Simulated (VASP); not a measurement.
# Os(0001), layer by layer

A slab of 7 layers with Os(0001) faces, not relaxed. Calculated in VASP with the PBEsol functional (a plane-wave cutoff of 350 eV and 12 × 12 × 1 k-points). The map gives each layer's density of states an atom. Energies come in steps of 0.2 eV.

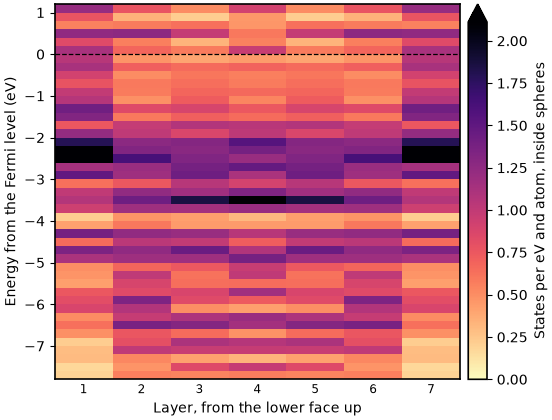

On average between −2 and 0 eV the outermost layers have 1.1 states per eV and atom, the middle layer 0.70. Between 0 and 1 eV the outermost layers have 0.91 states per eV and atom on average, the middle layer 0.61. Spin–orbit coupling is left out.

Cost of the run (VASP, SCF, PBEsol, Os, 7 atoms, k-mesh 12×12×1, cutoff 350 eV): 29 s of wall time on 4 MPI ranks of Intel Xeon Platinum 8488C (Sapphire Rapids), shared host.
